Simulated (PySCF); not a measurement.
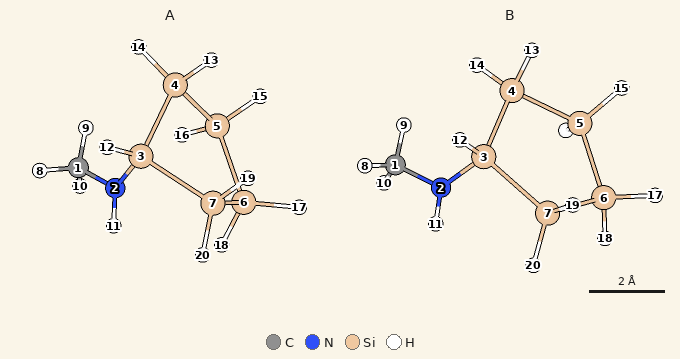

Two geometries of CH13NSi5, drawn at one scale. One is the start of a relaxation, the other its converged end. Style: ball-and-stick. Shown at a tilt.

These are results of PBE0-D3(BJ)/def2-SVP geometry optimisation, gas phase in PySCF 2.14.0, density-fitted response routines, not measurements. 

**Which one is relaxed?**

Structure A is the relaxed one. The start comes from GFN2-xTB. Its atoms were then displaced at random by about 0.01 Å. The energy falls by 10.3 kcal/mol in 21 geometry steps. H16 moves most after the best rigid fit: 1.21 Å. By element the largest moves are H 1.21 Å, C 0.80 Å, Si 0.61 Å, N 0.41 Å. Some distances before and after: Si4–H14 1.439 → 1.497 Å, Si3–Si7 2.301 → 2.343 Å, C1–H10 1.063 → 1.103 Å, Si5–H16 1.459 → 1.497 Å. Bond angles that change, for instance: Si3–Si7–Si6 107.1° → 97.5°, Si3–Si4–Si5 104.9° → 97.1°, Si4–Si3–Si7 108.2° → 100.6°. Among other motions, torsion angles change about Si3–Si7 by about 35°, Si3–Si4 by about 35°. Cost: 16 min on 1 thread of Intel(R) Xeon(R) Processor @ 2.50GHz, on a shared host.
